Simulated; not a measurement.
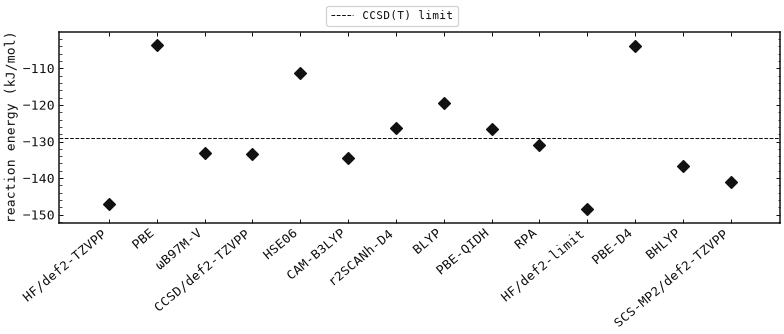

Electronic reaction energy of Si₂H₃Cl₂F (F[SiH2][SiH](Cl)Cl) + CH₄O (CO) → CH₄Cl₂OSi (CO[SiH](Cl)Cl) + SiH₃F (F[SiH3]) (SMILES in brackets) at several levels (functionals in def2-TZVPP unless a basis is named), isolated molecules at PBE0-D4 triple-zeta geometries, minima by their frequencies, no zero-point or thermal terms. The line is frozen-core CCSD(T) at the basis limit (MP2 extrapolated from triple and quadruple zeta, plus CCSD(T) less MP2 in a smaller set). PBE-QIDH and RPA hold a correlation term that converges slowly with the basis, so part of the distance to the limit is basis error. No dispersion term is added to PBE, HSE06, CAM-B3LYP, BLYP, PBE-QIDH and BHLYP. The distance of CCSD/def2-TZVPP and SCS-MP2/def2-TZVPP to the limit includes basis error.

What do zero-point energy and temperature add?

Zero-point change −3.7 kJ/mol; at 298.15 K and 1 bar the CCSD(T) limit plus thermal terms gives an enthalpy of reaction of −134.5 and a free energy of −129.4 kJ/mol (harmonic PBE0-D4 modes, ideal gas).

Give the values.

| level | kJ/mol | less CCSD(T) limit |
| --- | --- | --- |
| HF/def2-TZVPP | −147.0 | −17.8 |
| PBE | −103.6 | 25.5 |
| ωB97M-V | −133.1 | −4.0 |
| CCSD/def2-TZVPP | −133.5 | −4.4 |
| HSE06 | −111.2 | 18.0 |
| CAM-B3LYP | −134.6 | −5.5 |
| r2SCANh-D4 | −126.2 | 2.9 |
| BLYP | −119.5 | 9.6 |
| PBE-QIDH | −126.6 | 2.6 |
| RPA | −130.9 | −1.8 |
| HF/def2-limit | −148.5 | −19.4 |
| PBE-D4 | −104.0 | 25.1 |
| BHLYP | −136.8 | −7.7 |
| SCS-MP2/def2-TZVPP | −141.1 | −11.9 |
| CCSD(T) limit | −129.1 | 0.0 |

Note: one conformer of each flexible molecule.
